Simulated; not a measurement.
# W (fcc): from the first guess to the electronic structure, part 2 of 2

What volume does W (fcc) take, and is it a metal or an insulator at this level? The pressure is brought towards zero step by step, and the electronic structure follows. The run doesn't test whether this is the element's stable form.

unnamed code; DFT HSE06, scalar-relativistic, plane waves, PAW (the target; the first runs use scalar-relativistic PBE).

## Step 9: The electronic structure

This is W in the fcc structure; at room conditions it is bcc.

Input file input.yaml:

```yaml
crystal:
  lattice:
    - [0.0, 2.0069204859, 2.0069204859]
    - [2.0069204859, 0.0, 2.0069204859]
    - [2.0069204859, 2.0069204859, 0.0]
  atoms:
    - { symbol: W, position: [0.0, 0.0, 0.0] }
basis:
  ecutwfc: 420
  ecutrho_ratio: 4
kpoints:
  mp_grid: { grid: [10, 10, 10] }
  band_path:
    path:
      - [[0.0, 0.0, 0.0], [0.5, 0.0, 0.5], [0.625, 0.25, 0.625]]
      - [[0.375, 0.375, 0.75], [0.0, 0.0, 0.0], [0.5, 0.5, 0.5], [0.5, 0.25, 0.75], [0.5, 0.0, 0.5]]
    npoints: 4
hamiltonian:
  xc: hse06
scf:
  occupations: { method: gaussian, width: 0.05 }
  n_extra_bands: 7
output:
  forces: true
  stress: true
  eigenvalues: true
  populations: true
  dos: { projected: true, de: 0.02 }
  bader: false
```

Standard output:

```text
Warning: output.stress: scf.convergence.dr2_threshold = 1e-7 eV (the SCF's general default) is looser than the 1e-10 eV advised for a printed stress (1e-10 eV for each atom of the cell: 1). What an SCF threshold leaves in a stress goes as its square root, and in the free energy as the threshold itself, and one threshold admits the most on a small cell: of the crystals measured, under no hybrid functional and no lock of the moments, on runs that ended without the residual-converged pass, on stresses that held no estimate of that error, the worst erred by over 100 MPa in a component at 1e-7 eV an atom and by under 5 at 1e-10. Set scf.convergence.dr2_threshold to 1e-10 eV or tighter. The threshold is an SCF's pass mark: one that does not reach it within its budget of iterations ends unconverged, or closes short of it on a stop that the run arms, and scf.convergence.dr2_threshold's page says what that costs each kind of run
Warning: output.stress: scf.exx.energy_threshold = 1e-6 eV is looser than the 1e-8 eV advised for a stress under a hybrid functional (1e-8 eV for each atom of the cell: 1). Every SCF of the exchange loop can meet its threshold on dr2 while the loop round them stops early: no threshold on dr2 bounds what that leaves in the stress. Set scf.exx.energy_threshold to 1e-8 eV or tighter. The threshold is the loop's pass mark: a loop that does not reach it within its budget of cycles ends unconverged, and scf.exx.energy_threshold's page has the law
Warning: RAYON_NUM_THREADS=4 ignored (pool sized by the plan → 4); use --threads N
scf.n_extra_bands = 7 over 7 filled bands (N_el = 14.0): the run solves 14 bands
Engine: dft, aarch64-unknown-linux-gnu
Pseudopotentials: kind: paw
Pseudopotential: W, paw, valence charge 14, recommended cutoff 420 eV (normal), W.paw
Functional definition: HSE06
  parameter a = 0.25
  parameter omega = 0.11/bohr
  exchange = pbe_x - a*pbe_x_sr(omega) + a*exact_x_sr(omega)
  correlation = pbe_c
Crystal: 1 atoms, lattice volume = 16.167 Å³
Basis set: ecut = 420 eV, 331 PW (Γ), exchange–correlation on 40×40×40 points (8 copies of the dense FFT grid, shifted against one another)
Bands: 14, of which v1, the nominal top of the filled ones, is band 7 counted from 1 (6 counted from 0)
Symmetry: 48 space group operations
Space group: Fm-3m (ITA 225), of the structure as read, at distance tolerance 2.5e-5 Å
k-points: 47 of 1000
Non-local potential: W, projectors of the file, l = 0: 3, l = 1: 2, l = 2: 2, l = 3: 1
PAW form: soft (Blöchl's): semilocal exchange-correlation on the pseudo side does not see the compensation charge
PAW frozen core: W, regenerated for the run's functional, and the local potential with it (the file was generated under x = pbe(κ = 0.804, μ = 0.2195149727645171), c = pbe(β = 0.06672455060314922))
PAW one-centre angular grid: W, 590 points (default); XC on 64 Gauss nodes
Initial density: superposition of atomic densities (neutral atoms: chi_scale 0, normalization atom), corrected by the library's trained network
Initial wavefunctions: pseudopotential atomic-orbital guess
Functional: x = pbe(κ = 0.804, μ = 0.2195149727645171), c = pbe(β = 0.06672455060314922), warm-up for x = pbe(κ = 0.804, μ = 0.2195149727645171) + 0.25 (exact − pbe) at short range (hse, ω = 0.20786987370883472 Å⁻¹), c = pbe(β = 0.06672455060314922); HSE06 as pw.x's `hse` composes it (authors' and Libxc's form: `xc: wpbeh`)
SCF iter   1: F=—  HF=-10384.325767 eV  |F-HF|=—  |Δ(HF+E_count)|=         —  Δρ=4.45e-3  dr2=2.04e-3  ethr=1.77e-3  ⟨swp⟩=6.3  Hψ=2735  notcnv=0
preconditioner: auto → none  [insulator: Δε(μ)=0.131 eV  Ē_g=13.841 eV  σ=0.050 eV  W_gap=0.58  n_scr=0 (ndim 8)  ℏωp=22.6 eV  f_vac=0.000  D(μ)=0.94/eV (n_scr^D=14)]
iter 2 solved again at ethr=6.94e-7 eV; its pass at ethr=1.46e-5 eV (dr2=9.72e-5 eV) is discarded
SCF iter   2: F=—  HF=-10384.324892 eV  |F-HF|=—  |Δ(HF+E_count)|=   8.75e-4  Δρ=1.31e-3  dr2=9.51e-5  ethr=6.94e-7  ⟨swp⟩=2.0  Hψ=2343  notcnv=0
SCF iter   3: F=—  HF=-10384.324892 eV  |F-HF|=—  |Δ(HF+E_count)|=   3.75e-7  Δρ=4.02e-4  dr2=9.03e-6  ethr=6.79e-7  ⟨swp⟩=2.0  Hψ=991  notcnv=0
SCF iter   4: F=—  HF=-10384.324896 eV  |F-HF|=—  |Δ(HF+E_count)|=   3.91e-6  Δρ=2.71e-5  dr2=2.77e-8  ethr=6.45e-8  ⟨swp⟩=2.0  Hψ=990  notcnv=0
SCF iter   5: F=—  HF=-10384.324896 eV  |F-HF|=—  |Δ(HF+E_count)|=   5.48e-8  Δρ=6.86e-6  dr2=4.45e-9  ethr=1.98e-10  ⟨swp⟩=3.0  Hψ=1324  notcnv=0
SCF iter   6: F=-10384.324896 eV  HF=-10384.324896 eV  |F-HF|=2.73e-11  |Δ(HF+E_count)|=   2.22e-9  Δρ=6.14e-7  dr2=3.35e-11  ethr=3.18e-11  ⟨swp⟩=3.0  Hψ=1126  notcnv=0
SCF 1 converged in 6 iterations: F = -10384.324896 eV  dr2 = 3.35e-11
Initial density: handed on by an earlier stage of this run
Initial wavefunctions: those handed on with the density
Functional: x = pbe(κ = 0.804, μ = 0.2195149727645171) + 0.25 (exact − pbe) at short range (hse, ω = 0.20786987370883472 Å⁻¹), c = pbe(β = 0.06672455060314922); HSE06 as pw.x's `hse` composes it (authors' and Libxc's form: `xc: wpbeh`)
Exchange kernel: α = 0.2500, screened, ω = 0.2079 Å⁻¹, Wigner–Seitz truncation, v(0) = 1046.9152 eV·Å³, q-mesh 10×10×10, nearest image of the exchange supercell L = 28.38 Å, pair-density grid 12×12×12, without the augmentation charges, whose exchange is taken in its separable form by FFT convolution over the k-point mesh (sized by the pseudopotential files, 16×16×16 at the most), smooth part of the exact exchange by density-matrix convolution
Frozen-core exchange: fock
iter 1 solved again at ethr=1.18e-4 eV; its pass at ethr=1.00e-1 eV (dr2=1.65e-2 eV) is discarded
SCF iter   1: F=—  HF=-10385.089695 eV  |F-HF|=—  |Δ(HF+E_count)|=         —  Δρ=9.74e-3  dr2=1.83e-2  ethr=1.18e-4  ⟨swp⟩=2.6  Hψ=2668  notcnv=0
preconditioner: auto → none  [metal: Δε(μ)=0.012 eV  Ē_g=15.188 eV  σ=0.050 eV  W_gap=0.13  n_scr=0 (ndim 8)  ℏωp=22.6 eV  f_vac=0.000  D(μ)=1.75/eV (n_scr^D=26)]
SCF iter   2: F=—  HF=-10385.081576 eV  |F-HF|=—  |Δ(HF+E_count)|=   8.12e-3  Δρ=2.40e-3  dr2=1.24e-3  ethr=1.18e-4  ⟨swp⟩=3.0  Hψ=1397  notcnv=0
SCF iter   3: F=—  HF=-10385.086675 eV  |F-HF|=—  |Δ(HF+E_count)|=   5.10e-3  Δρ=1.73e-3  dr2=2.96e-4  ethr=4.01e-6  ⟨swp⟩=3.0  Hψ=1176  notcnv=0
SCF iter   4: F=—  HF=-10385.086581 eV  |F-HF|=—  |Δ(HF+E_count)|=   9.44e-5  Δρ=5.82e-4  dr2=3.08e-5  ethr=1.95e-6  ⟨swp⟩=2.5  Hψ=1029  notcnv=0
SCF iter   5: F=-10385.086637 eV  HF=-10385.086637 eV  |F-HF|=6.78e-7  |Δ(HF+E_count)|=   5.66e-5  Δρ=1.73e-4  dr2=3.79e-6  ethr=1.27e-7  ⟨swp⟩=2.1  Hψ=1005  notcnv=0
SCF 2 stopped early in 5 iterations: F = -10385.086637 eV  dr2 = 3.79e-6
hybrid outer 1: dexx = +5.708e-3 eV, tail = 1.21e-5 eV
Exchange kernel: α = 0.2500, screened, ω = 0.2079 Å⁻¹, Wigner–Seitz truncation, v(0) = 1046.9152 eV·Å³, q-mesh 10×10×10, nearest image of the exchange supercell L = 28.38 Å, pair-density grid 12×12×12, without the augmentation charges, whose exchange is taken in its separable form by FFT convolution over the k-point mesh (sized by the pseudopotential files, 16×16×16 at the most), smooth part of the exact exchange by density-matrix convolution
Frozen-core exchange: fock
SCF iter   1: F=—  HF=-10385.086668 eV  |F-HF|=—  |Δ(HF+E_count)|=         —  Δρ=1.12e-4  dr2=1.09e-6  ethr=4.32e-7  ⟨swp⟩=3.7  Hψ=1697  notcnv=0
preconditioner: auto → none  [metal: Δε(μ)=0.031 eV  Ē_g=15.190 eV  σ=0.050 eV  W_gap=0.33  n_scr=0 (ndim 8)  ℏωp=22.6 eV  f_vac=0.000  D(μ)=1.74/eV (n_scr^D=14)]
SCF iter   2: F=—  HF=-10385.086668 eV  |F-HF|=—  |Δ(HF+E_count)|=   3.95e-7  Δρ=4.63e-5  dr2=3.36e-7  ethr=6.07e-9  ⟨swp⟩=3.0  Hψ=1187  notcnv=0
SCF iter   3: F=—  HF=-10385.086669 eV  |F-HF|=—  |Δ(HF+E_count)|=   7.60e-7  Δρ=2.03e-5  dr2=6.09e-8  ethr=6.43e-10  ⟨swp⟩=2.3  Hψ=1017  notcnv=0  defer=3
SCF iter   4: F=-10385.086669 eV  HF=-10385.086669 eV  |F-HF|=1.23e-9  |Δ(HF+E_count)|=   1.24e-7  Δρ=9.13e-6  dr2=1.10e-8  ethr=1.30e-10  ⟨swp⟩=2.4  Hψ=1156  notcnv=0  defer=6
SCF 3 converged in 4 iterations: F = -10385.086669 eV  dr2 = 1.10e-8
  Residual-converged pass: ⟨swp⟩=3.0  Hψ=1099  notcnv=0  max |occ|·‖R‖ = 2.3e-6 eV (tolerance 2.4e-6 eV)  dr2=1.10e-8  dr2_onsite=4.15e-10  max |Δocc| = 5.3e-12
hybrid outer 2: dexx = +1.466e-6 eV, tail = 2.66e-8 eV, Δε = 4.56e-3 eV (about 2.67e-4 eV left of the loop's levels)
NSCF: frozen V_eff on 26 k-points
hybrid SCF converged: 2 outer / 9 inner (+6 warm-up), last move |dexx| = 1.47e-6 eV, tail = 2.66e-8 eV
Stability not checked: this state was not tested for a lower state beside it, because the functional holds exact exchange (a hybrid, or Hartree-Fock), whose exchange loop this test does not read (fock_operator; see scf.lower_state_search)
Free energy (F): -10385.086669 eV
Frozen-core exchange: fock
Harris-Foulkes:  -10385.086669 eV  (|F-HF|=1.23e-9)
Internal energy: -10385.084513 eV  (E = F + TS)
E sigma→0 (E₀):  -10385.085591 eV
Entropy (-TS):   -0.002156 eV (-2.156 meV/atom)
Fermi energy:    21.489260 eV
--- Per-component energies (eV) ---
  E_band       = -115.260090
  E_kinetic    = 448.323284
  E_local      = -607.453489  (includes V_loc(G=0)·N_el)
  E_nonlocal   = 1.365680
  E_hartree    = 216.416896
  E_xc         = -212.004723
  E_vxc        = -189.040925  (∫ρ·V_xc dr)
  E_exx        = -40.301859  (= α·E_x^exact, valence–valence)
  E_paw        = -8576.585526  (= ΣΔE_a)
  E_vpaw       = -120.684132  (= ΣTr[D̂ρ^β])
  E_aug_tail   = -0.000062  (compensation charges beyond the density's cutoff)
  E_ewald      = -1611.921875
  E_core_change = -2.922838  (= ΣΔE_core)
  E_smearing   = -0.002156  (= −TS)
  E_closure    = 0.000000  (closes the sum)
  Σ components = -10385.086669   (vs F -10385.086669, Δ=0.00e0)
--- Forces (eV/Å), atoms counted from 1 ---
  atom   1  W     -0.00000000    -0.00000000     0.00000000
  max |Σ_I F_I| component: 6.98e-32 eV/Å
--- Stress (GPa, compression-positive) ---
       -0.199118       0.000000       0.000000
        0.000000      -0.199118      -0.000000
        0.000000      -0.000000      -0.199118
  P = ⅓ Tr σ = -0.1991 GPa (-1.991 kbar)
--- Band table (eV; the first three rows and the last of 47) ---
  k-point 0: bands = ["-56.0836", "-18.2194", "-18.2194", "-18.2194", "11.1989", "20.8669", "20.8669", "20.8669", "24.8282", "24.8282", "35.0035", "40.6691", "40.6691", "40.6691"]
  k-point 1: bands = ["-56.0707", "-18.3639", "-18.2368", "-18.2368", "11.6894", "20.4646", "21.1075", "21.1075", "24.6177", "24.6177", "35.9300", "39.0336", "41.5339", "41.5339"]
  k-point 2: bands = ["-56.0367", "-18.7313", "-18.2817", "-18.2817", "12.9640", "19.7366", "21.4779", "21.4779", "24.5008", "24.5008", "36.2994", "38.6842", "43.8631", "43.8631"]
  k-point 46: bands = ["-55.9016", "-19.2557", "-18.9997", "-18.7355", "16.8762", "17.9540", "20.1337", "23.7531", "28.1642", "32.4279", "33.0395", "33.8670", "38.2378", "47.4338"]
--- Löwdin populations: 1 site ---
  site symbol       q [e]
     0      W     13.8330
  spilling = 0.011930 (of n_electrons = 14.000000)
```

Wall time 60 s (4 threads of an Arm CPU, shared host); peak memory 1.4 GiB.

In short: volume 16.167 Å³/atom, pressure -0.20 GPa, a metal on this mesh.

Levels next to the Fermi level at the named points, in eV from the Fermi level:

```csv
point,filled,empty
Γ,-0.62 -0.62 -0.62,3.34 3.34
X,-6.33 -5.42,3.20 6.07 6.66
U,-5.05 -3.97 -0.34,3.32 5.40
K,-5.05 -3.97 -0.34,3.32 5.40
L,-6.55 -0.79 -0.79,0.36 5.94 5.94
W,-4.34 -2.53 -2.53,1.81 6.68
```

Empty levels over 7.0 eV, where the set of bands solved is no longer complete, are left out.

Where fewer filled levels are listed, no further ones lie within 9 eV under the Fermi level in the band file.

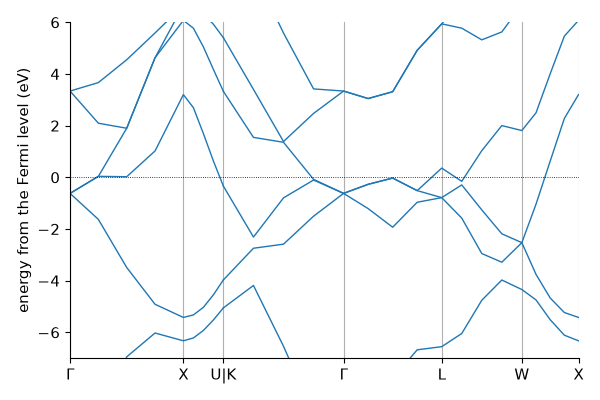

Bands along the path. Levels are joined in order of energy over 4 intervals a leg, so crossings can look like kinks. Deeper bands lie below the window.

Counts of states by energy window, in eV from the Fermi level:

```csv
from,to,total,W 5d,W 6s
-7,-6,0.34,0.16,0.17
-6,-5,0.78,0.57,0.19
-5,-4,0.93,0.82,0.08
-4,-3,0.73,0.69,0.01
-3,-2,0.78,0.70,0.04
-2,-1,1.14,0.99,0.08
-1,0,0.97,0.84,0.07
0,1,0.73,0.67,0.03
1,2,0.64,0.60,0.02
2,3,0.80,0.75,0.03
3,4,0.58,0.55,0.02
4,5,0.69,0.63,0.03
5,6,1.04,0.98,0.03
```

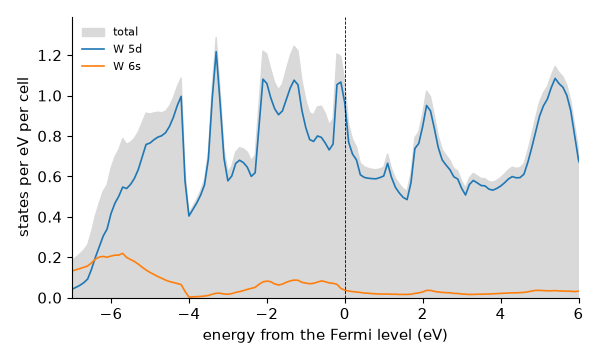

Total and projected density of states, in bins of 0.1 eV; the range shown is -7 to 6 eV.

The projection uses the shells of the potentials' files: it has no valence p orbitals on W, so such weight is missing from the shares.

## Step 10: Results

What follows sums up all 2 parts. Changes of volume or cell count from the first structure of part 1.

| quantity | value |
| --- | --- |
| space group | Fm-3m (No. 225) |
| conventional cell | a = 4.014 Å, b = 4.014 Å, c = 4.014 Å, α = 90.00°, β = 90.00°, γ = 90.00° |
| volume | 16.167 Å³/atom |
| pressure | -0.20 GPa |
| gap | none (metal) |
| states at the Fermi level | about 1 per eV per cell |

What this shows: Over the 6 runs shown the cell moved from 15.78 to 16.17 Å³/atom, a change of +2.5 %, where the pressure is zero within 0.20 GPa. It comes out metallic; the largest share of the states at the Fermi level is W 5d (95 % of the projected weight). Spin–orbit coupling is left out, though the cell holds W; in elements this heavy it can shift levels and gaps by tenths of an eV. The program warned that the SCF threshold is loose for the stress of this hybrid run. For a metal under a hybrid functional this mesh is coarse.
